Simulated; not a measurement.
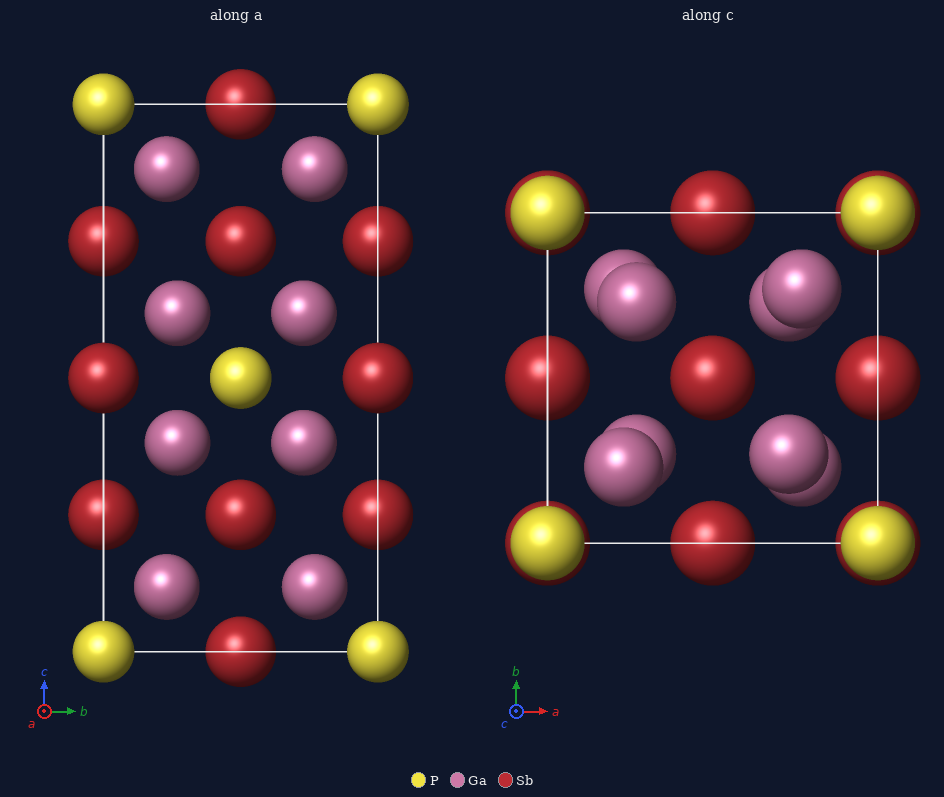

View along the a axis and along the c axis, drawn as a spheres-only model. The edges of the conventional unit cell are marked.

Ga4Sb3P, space group I-42m (No. 121), a = 5.96 Å, b = 5.96 Å, c = 11.89 Å, α = 90.00°, β = 90.00°, γ = 90.00°.

Method used: difference of finished runs, DFT, PBE0, plane waves, PAW. It ran with 420 eV cutoff.

Question: Predict the gap.

Answer: A semiconductor at this level, with a gap of 1.61 eV.

It derives from a structure type filled with these elements by a generator (whether the compound takes this form wasn't checked). Earlier steps of the study may have refined or changed the cell and positions. The program was used for an electronic-structure calculation on it.
